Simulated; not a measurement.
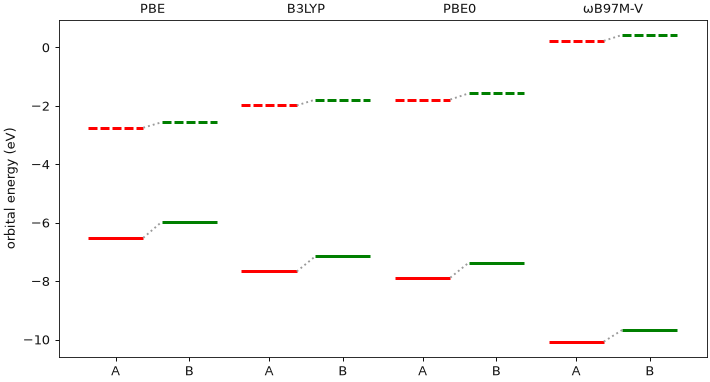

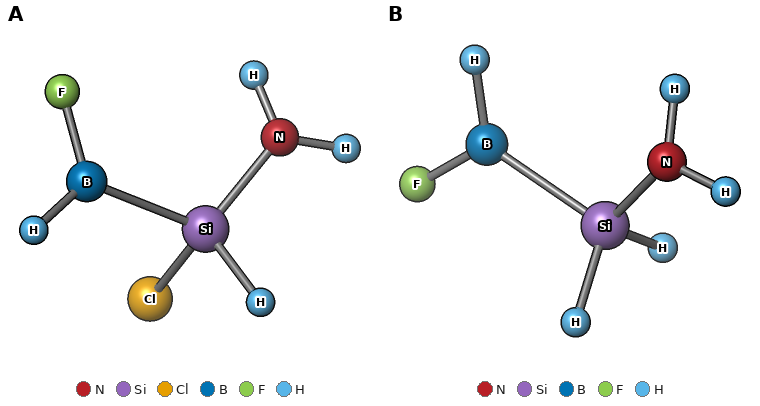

One change: A, BSiNH₄ClF (SMILES N[Si@H](Cl)BF), becomes B, BSiNH₅F (SMILES N[SiH2]BF). Cl on Si is replaced by H. HOMO (solid) and LUMO (dashed) computed in def2-TZVPP at PBE0-D4/def2-TZVP geometries, both minima by their frequencies, gas phase. Empty levels above zero depend strongly on the basis.

**What does the change do to HOMO and LUMO?**

PBE: the HOMO rises by 0.55 eV, the LUMO rises by 0.19 eV, and the separation goes from 3.77 to 3.41 eV. B3LYP: the HOMO rises by 0.52 eV, the LUMO rises by 0.20 eV, and the separation goes from 5.68 to 5.37 eV. PBE0: the HOMO rises by 0.51 eV, the LUMO rises by 0.21 eV, and the separation goes from 6.10 to 5.80 eV. ωB97M-V: the HOMO rises by 0.40 eV, the LUMO rises by 0.20 eV, and the separation goes from 10.30 to 10.10 eV.

**Do the functionals agree on the effect?**

They agree on the direction for both levels; the HOMO shift lies between 0.40 and 0.55 eV and the LUMO shift between 0.19 and 0.21 eV, while the separations themselves differ by up to 6.7 eV between functionals.

Note: one conformer of each flexible molecule.
